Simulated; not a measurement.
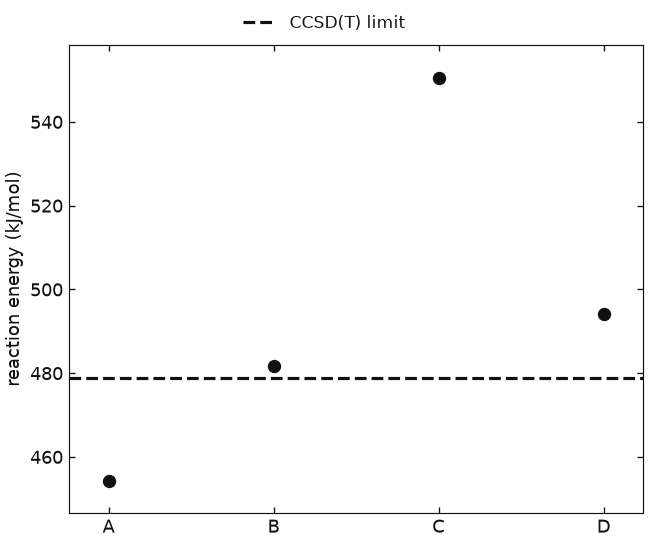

Electronic reaction energy of CH₆AlNSi (C[SiH]1[NH][AlH]1) → CH₂ ([CH2]) [triplet] + AlSiNH₄ ([NH]1[AlH][SiH2]1) (SMILES in brackets) at several levels (functionals in def2-TZVPP unless a basis is named), isolated molecules at PBE0-D4 triple-zeta geometries, minima by their frequencies, no zero-point or thermal terms. The line is frozen-core CCSD(T) at the basis limit (MP2 extrapolated from triple and quadruple zeta, plus CCSD(T) less MP2 in a smaller set). The distance of CCSD/def2-TZVPP and MP2/def2-TZVPP to the limit includes basis error. The limit lies 12.6 kJ/mol from CCSD(T)/def2-TZVPP, so the line itself is uncertain by a part of that.

The letters stand for CCSD/def2-TZVPP, LDA (SPW92), MP2/def2-TZVPP and MP2/def2-limit. Which is which?

A: CCSD/def2-TZVPP (454.3 kJ/mol); B: MP2/def2-TZVPP (481.6 kJ/mol); C: LDA (SPW92) (550.6 kJ/mol); D: MP2/def2-limit (494.1 kJ/mol).

Caveats: other spin states of the triplet species weren't compared here.
